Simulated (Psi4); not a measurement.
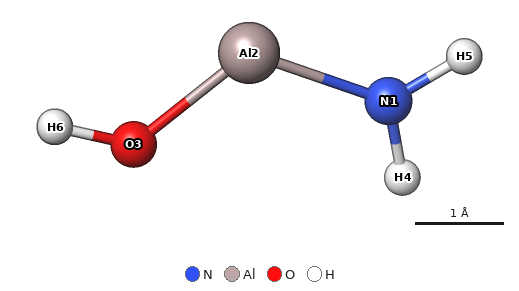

Figure 1. The structure as given in the input (ball-and-stick view, seen at a tilt; atoms are numbered from 1 in the order of the input). Sticks mark near contacts. Bond lengths as drawn: Al–N 1.77 Å, Al–O 1.71 Å, H–N 1.01 Å and H–O 0.96 Å.

**Single-point calculation of AlNH3O**

AlNH3O, multiplicity 2, SMILES [NH2][Al][OH], computed with HF/def2-SVP, UHF (Psi4 1.11).

The geometry comes from this level: PBE0-D4/def2-TZVP.

### Input (input.dat)
```
memory 1600 MB

molecule {
  0 2
  N     -0.923900     0.240200    -0.760800
  Al     0.595200     0.601300     0.070700
  O      1.194100    -0.618500     1.101200
  H     -1.434300    -0.623600    -0.657200
  H     -1.394700     0.861600    -1.396800
  H      2.005700    -0.525100     1.596800
  units angstrom
  symmetry c1
}

set {
  reference uhf
}

result, w = energy("hf/def2-SVP", return_wfn=True)
```

Machine: 1 thread of Intel Xeon @ 2.50GHz (Skylake/Cascade Lake), 96 GiB of memory available, shared host.

Run as:
```bash
psi4 -i input.dat -o output.dat -n 1
```

### Log
```
Psi4 1.11 release

   => Loading Basis Set <=

    Name: DEF2-SVP
    Role: ORBITAL
    Keyword: BASIS

         ---------------------------------------------------------
                                   SCF
                              UHF Reference
                        1 Threads,   1525 MiB Core
         ---------------------------------------------------------

  ==> Geometry <==

    Molecular point group: c1
    Full point group: C1

    Geometry (in Angstrom), charge = 0, multiplicity = 2:

       Center              X                  Y                   Z               Mass
    ------------   -----------------  -----------------  -----------------  -----------------
         N           -1.280411442031     0.083452239351    -0.900907630127    14.003074004430
         AL           0.238688557969     0.444552239351    -0.069407630127    26.981538530000
         O            0.837588557969    -0.775247760649     0.961092369873    15.994914619570
         H           -1.790811442031    -0.780347760649    -0.797307630127     1.007825032230
         H           -1.751211442031     0.704852239351    -1.536907630127     1.007825032230
         H            1.649188557969    -0.681847760649     1.456692369873     1.007825032230

  Running in c1 symmetry.

  Rotational constants: A =      1.20143  B =      0.21392  C =      0.18159 [cm^-1]
  Rotational constants: A =  36018.08450  B =   6413.10815  C =   5443.82226 [MHz]
  Nuclear repulsion =   93.731213434316217

  Charge       = 0
  Multiplicity = 2
  Electrons    = 31
  Nalpha       = 16
  Nbeta        = 15

  ==> Algorithm <==

  SCF Algorithm Type is DF.
  DIIS enabled.
  MOM disabled.
  Fractional occupation disabled.
  Guess Type is SAD.
  Energy threshold   = 1.00e-06
  Density threshold  = 1.00e-06
  Integral threshold = 1.00e-12

  ==> Primary Basis <==

  Basis Set: DEF2-SVP
    Blend: DEF2-SVP
    Number of shells: 29
    Number of basis functions: 61
    Number of Cartesian functions: 64
    Spherical Harmonics?: true
    Max angular momentum: 2

   => Loading Basis Set <=

    Name: (DEF2-SVP AUX)
    Role: JKFIT
    Keyword: DF_BASIS_SCF

  ==> Integral Setup <==

  DFHelper Memory: AOs need 0.011 GiB; user supplied 1.118 GiB.
  SCF_SUBTYPE=INCORE selected. In-core MEM_DF algorithm will be used.
  Using in-core AOs.

  ==> MemDFJK: Density-Fitted J/K Matrices <==

    J tasked:                   Yes
    K tasked:                   Yes
    wK tasked:                   No
    Memory [MiB]:              1144
    Algorithm:                 Core
    Schwarz Cutoff:           1E-12
    Mask sparsity (%):       0.9675
    Fitting Condition:        1E-10

   => Auxiliary Basis Set <=

  Basis Set: (DEF2-SVP AUX)
    Blend: DEF2-UNIVERSAL-JKFIT
    Number of shells: 106
    Number of basis functions: 336
    Number of Cartesian functions: 401
    Spherical Harmonics?: true
    Max angular momentum: 4

  Minimum eigenvalue in the overlap matrix is 2.4313519211E-02.
  Reciprocal condition number of the overlap matrix is 5.2693467420E-03.
    Using symmetric orthogonalization.

  ==> Pre-Iterations <==

  SCF Guess: Superposition of Atomic Densities via on-the-fly atomic UHF (no occupation information).

   -------------------------
    Irrep   Nso     Nmo
   -------------------------
     A         61      61
   -------------------------
    Total      61      61
   -------------------------

  ==> Iterations <==

                           Total Energy        Delta E     RMS |[F,P]|

   @DF-UHF iter SAD:  -371.74299263572675   -3.71743e+02   0.00000e+00
   @DF-UHF iter   1:  -372.65418937280043   -9.11197e-01   1.08986e-02 DIIS/ADIIS
   @DF-UHF iter   2:  -372.78138005101380   -1.27191e-01   7.01217e-03 DIIS/ADIIS
   @DF-UHF iter   3:  -372.85316411565998   -7.17841e-02   6.59677e-04 DIIS/ADIIS
   @DF-UHF iter   4:  -372.85460001714904   -1.43590e-03   2.11284e-04 DIIS/ADIIS
   @DF-UHF iter   5:  -372.85474128982202   -1.41273e-04   7.22329e-05 DIIS
   @DF-UHF iter   6:  -372.85476209415020   -2.08043e-05   2.17654e-05 DIIS
   @DF-UHF iter   7:  -372.85476602926735   -3.93512e-06   7.42190e-06 DIIS
   @DF-UHF iter   8:  -372.85476649506825   -4.65801e-07   3.03369e-06 DIIS
   @DF-UHF iter   9:  -372.85476657487703   -7.98088e-08   1.07539e-06 DIIS
   @DF-UHF iter  10:  -372.85476658556905   -1.06920e-08   4.29513e-07 DIIS
  Energy and wave function converged.

  ==> Post-Iterations <==

   @Spin Contamination Metric:   2.652642905E-03
   @S^2 Expected:                7.500000000E-01
   @S^2 Observed:                7.526526429E-01
   @S   Expected:                5.000000000E-01
   @S   Observed:                5.000000000E-01

    Orbital Energies [Eh]
    ---------------------

    Alpha Occupied:

       1A    -58.448956     2A    -20.517087     3A    -15.517233
       4A     -4.884654     5A     -3.203770     6A     -3.200084
       7A     -3.198392     8A     -1.271690     9A     -1.083449
      10A     -0.669885    11A     -0.629181    12A     -0.568170
      13A     -0.523933    14A     -0.485368    15A     -0.389836
      16A     -0.304090

    Alpha Virtual:

      17A      0.095895    18A      0.148205    19A      0.164702
      20A      0.252562    21A      0.255929    22A      0.267576
      23A      0.281046    24A      0.475368    25A      0.535159
      26A      0.576117    27A      0.605595    28A      0.649056
      29A      0.700370    30A      0.837188    31A      0.903749
      32A      0.916358    33A      0.986717    34A      1.040171
      35A      1.076046    36A      1.113261    37A      1.208299
      38A      1.248480    39A      1.314300    40A      1.364552
      41A      1.488717    42A      1.518409    43A      1.561422
      44A      1.761561    45A      1.916640    46A      2.023670
      47A      2.055831    48A      2.211868    49A      2.491959
      50A      2.553276    51A      2.604896    52A      2.838645
      53A      2.956895    54A      3.087403    55A      3.142271
      56A      3.240049    57A      3.371064    58A      3.494276
      59A      3.546044    60A      3.708190    61A      4.135453

    Beta Occupied:

       1A    -58.444020     2A    -20.513556     3A    -15.514654
       4A     -4.875281     5A     -3.196132     6A     -3.195287
       7A     -3.190150     8A     -1.261600     9A     -1.078259
      10A     -0.664339    11A     -0.624461    12A     -0.548894
      13A     -0.497747    14A     -0.484202    15A     -0.391873

    Beta Virtual:

      16A      0.043422    17A      0.137932    18A      0.178859
      19A      0.181534    20A      0.259325    21A      0.269036
      22A      0.279769    23A      0.327969    24A      0.499935
      25A      0.545448    26A      0.615199    27A      0.655856
      28A      0.685924    29A      0.715251    30A      0.838365
      31A      0.916813    32A      0.920304    33A      0.989791
      34A      1.051087    35A      1.076479    36A      1.115170
      37A      1.221165    38A      1.253740    39A      1.315996
      40A      1.378087    41A      1.494743    42A      1.523028
      43A      1.561391    44A      1.761585    45A      1.918382
      46A      2.025795    47A      2.056997    48A      2.213298
      49A      2.495222    50A      2.553729    51A      2.606506
      52A      2.841489    53A      2.957845    54A      3.094247
      55A      3.146795    56A      3.247341    57A      3.371982
      58A      3.496576    59A      3.552201    60A      3.711079
      61A      4.137742

    Final Occupation by Irrep:
              A
    DOCC [    15 ]
    SOCC [     1 ]
    NA   [    16 ]
    NB   [    15 ]

  @DF-UHF Final Energy:  -372.85476658556905

   => Energetics <=

    Nuclear Repulsion Energy =             93.7312134343162171
    One-Electron Energy =                -703.7957627646117089
    Two-Electron Energy =                 237.2097827447264251
    Total Energy =                       -372.8547665855689957

  UHF NO Occupations:
  HONO-2 :   14  A 1.9994606
  HONO-1 :   15  A 1.9994261
  HONO-0 :   16  A 1.0000000
  LUNO+0 :   17  A 0.0005739
  LUNO+1 :   18  A 0.0005394
  LUNO+2 :   19  A 0.0001702
  LUNO+3 :   20  A 0.0000149

Computation Completed

Properties will be evaluated at   0.000000,   0.000000,   0.000000 [a0]

Properties computed using the SCF density matrix

 Multipole Moments:

 ------------------------------------------------------------------------------------
     Multipole            Electronic (a.u.)      Nuclear  (a.u.)        Total (a.u.)
 ------------------------------------------------------------------------------------

 L = 1.  Multiply by 2.5417464519 to convert [e a0] to [Debye]
 Dipole X            :          2.1134476           -1.9880953            0.1253524
 Dipole Y            :          1.5617123           -1.1262401            0.4354723
 Dipole Z            :          0.6103664           -0.7510462           -0.1406798
 Magnitude           :                                                    0.4744893

 ------------------------------------------------------------------------------------

	total time  =          1 seconds =       0.02 minutes

    Psi4 run time: 0:00:01.13
```

### Key numbers

```csv
quantity,value
outcome,converged
total energy,−372.854767 hartree
basis functions,61
⟨S²⟩,0.753
dipole moment,1.21 D
wall time,2.4 s
peak memory,0.19 GiB
```
